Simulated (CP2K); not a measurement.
# Core excitations of vinylsilane at the C K edge

Vinylsilane (C₂H₆Si) as a free molecule: its C 1s excitations, computed by linear-response time-dependent DFT in CP2K (PBE with 45 % exact exchange, aug-pc-1 basis) at a relaxed geometry; the core level is corrected by the GW2X method. Each line is drawn as a Gaussian of 0.5 eV full width. Dashed lines mark the ionisation thresholds.

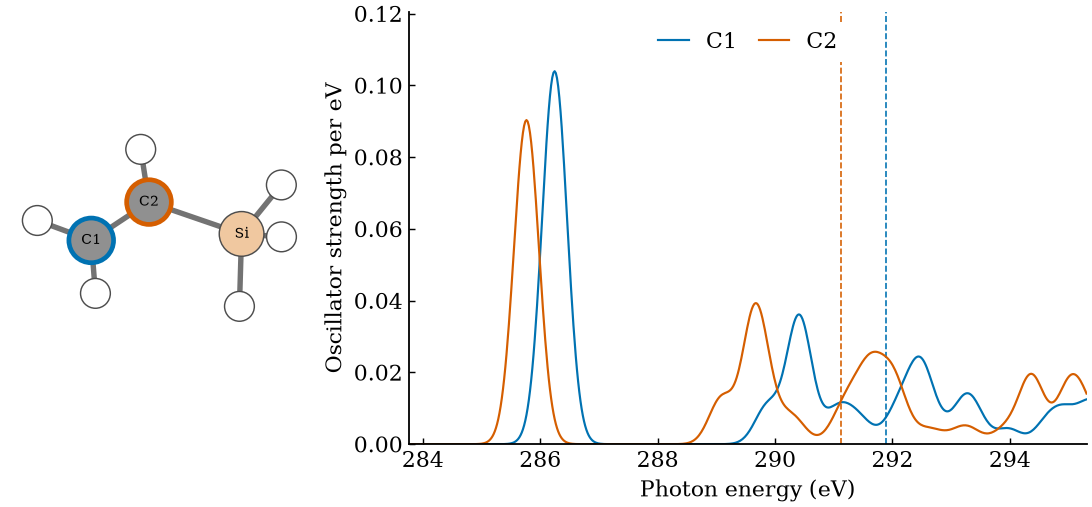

The first maxima lie at 285.8 eV for C2 (bonded to C, Si and H) and 286.2 eV for C1 (bonded to C and two H). The level of C1 is the deepest: its ionisation energy, 291.9 eV, exceeds that of C2 by 0.8 eV. C 1s lines computed in this way lie anywhere from about right to 2.5 eV too high, depending on the molecule; vibrations are left out. Past the threshold the finite basis replaces the continuum by separate lines, which shouldn't be read one by one.

The run (CP2K, core-level spectrum, PBEh(45%), all-electron, C2H6Si, 9 atoms, basis aug-pc-1) took 16 s on 2 threads of Arm Neoverse V2, shared host.
